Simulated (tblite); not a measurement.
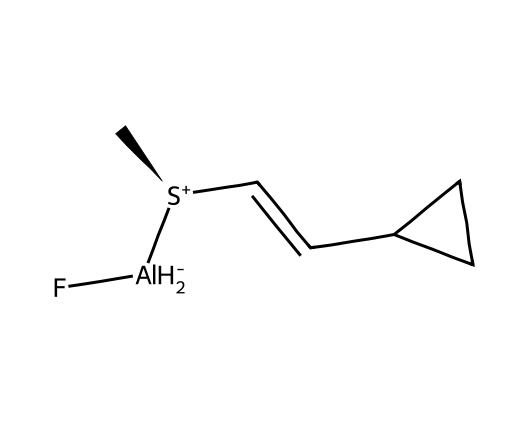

Source: calculation with tblite.

A structural formula.

Q: Transcribe the drawing into SMILES.

A: C[S@@+](/C=C/C1CC1)[AlH2-][F]

Q: Give the formula, hydrogens included.

A: C6H12AlFS.

Q: An optimisation with GFN2-xTB gave a structure of which point group?

A: C1.

The GFN2-xTB harmonic vibrations run behind this (21 atoms in its input) took 1.8 s of wall time on one thread of Arm Neoverse N1, with a peak memory of 0.18 GiB. The host was shared, so the time is rough.
